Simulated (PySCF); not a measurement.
**Core-level calculation of C2H5BF2Si2**

- system: C2H5BF2Si2
- method: delta-SCF UKS PBE0, pcX-2 on the ionised atom, pcseg-1 elsewhere, spin-free X2C (PySCF 2.14.0)

Figures and captions count atoms from 1; the log counts them from 0 in places.

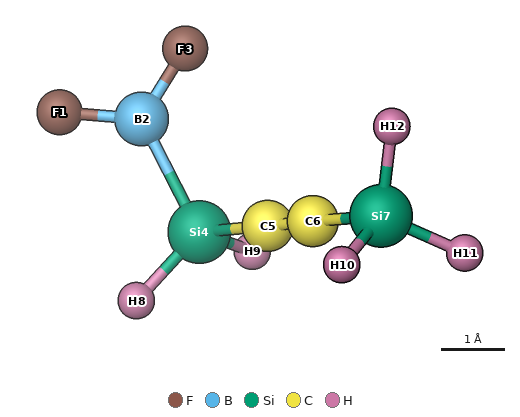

*The input geometry (ball-and-stick view, seen at a tilt; atoms are numbered from 1 in the order of the input).*

**Input**
```
{"job": {"kind": "xps", "xc": "PBE0"}, "charge": 0, "multiplicity": 1}
F     -3.794203    -0.690952     0.986686
B     -2.890273    -0.345696     0.092688
F     -3.111765     0.768641    -0.572192
Si    -1.241569    -1.478447    -0.274529
C      0.241194    -0.399950    -0.191620
C      1.223857     0.328060    -0.130080
Si     2.716049     1.394726    -0.043722
H     -1.117330    -2.579274     0.723951
H     -1.335777    -2.067070    -1.645300
H      3.458937     1.097226     1.214724
H      3.589441     1.110130    -1.218545
H      2.306303     2.828356    -0.058175
```

The first line tells a small driver script what to run in PySCF; the rest is the geometry in Å.

Machine: 1 CPU thread, shared host.

Run as:
```bash
OMP_NUM_THREADS=1 python <driver script> task.json out
```

**The program's output**
```
ground state, core basis on atom 0 (F), 162 functions
  cycle   1  E = -883.43932740  |g| = 6.40e-01
  cycle   2  E = -883.36863204  |g| = 9.39e-01
  cycle   3  E = -883.51494845  |g| = 5.80e-02
  cycle   4  E = -883.51503219  |g| = 5.24e-02
  cycle   5  E = -883.51566779  |g| = 1.77e-02
  cycle   6  E = -883.51574418  |g| = 3.37e-03
  cycle   7  E = -883.51574853  |g| = 9.86e-04
  cycle   8  E = -883.51574827  |g| = 2.58e-04
  E(ground) = -883.51553334 Eh
hole in F 1s of atom 0
  cycle   1  E = -857.15922539  |g| = 2.60e+00
  cycle   2  E = -857.27979658  |g| = 1.98e+00
[... 96 cycles left out ...]
  cycle   9  E = -815.73020004  |g| = 5.57e-04
  cycle  10  E = -815.73020071  |g| = 1.59e-04
  E(ion) = -815.73045303 Eh   <S^2> = 0.7519   hole on atom = 1.000   binding energy = 1844.915 eV
hole in Si 2p of atom 6
  cycle   1  E = -879.26472975  |g| = 1.22e+00
  cycle   2  E = -879.23155104  |g| = 9.67e-01
  cycle   3  E = -879.44845393  |g| = 5.14e-01
  cycle   4  E = -879.58345614  |g| = 1.30e-01
  cycle   5  E = -879.59081540  |g| = 4.11e-02
  cycle   6  E = -879.59172875  |g| = 1.08e-02
  cycle   7  E = -879.59181101  |g| = 9.62e-04
  cycle   8  E = -879.59181126  |g| = 4.92e-04
  E(ion) = -879.59204555 Eh   <S^2> = 0.7523   hole on atom = 1.002   binding energy = 107.152 eV
  2p3/2 = 106.928 eV   2p1/2 = 107.544 eV
```

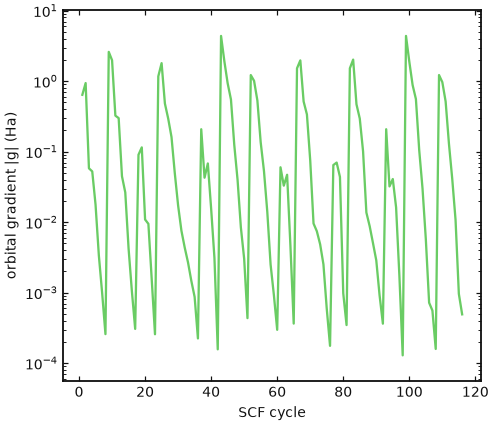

*Convergence of the self-consistent field: orbital gradient |g| against the SCF cycle.*

All cycles printed in the log are drawn one after another.

**Summary**

```json
{"quantity": "outcome", "value": "converged"}
{"quantity": "wall time", "value": "74 s"}
{"quantity": "peak memory", "value": "0.76 GiB"}
```

Hardware used: one thread of Arm Neoverse V1. The machine was shared with other jobs.
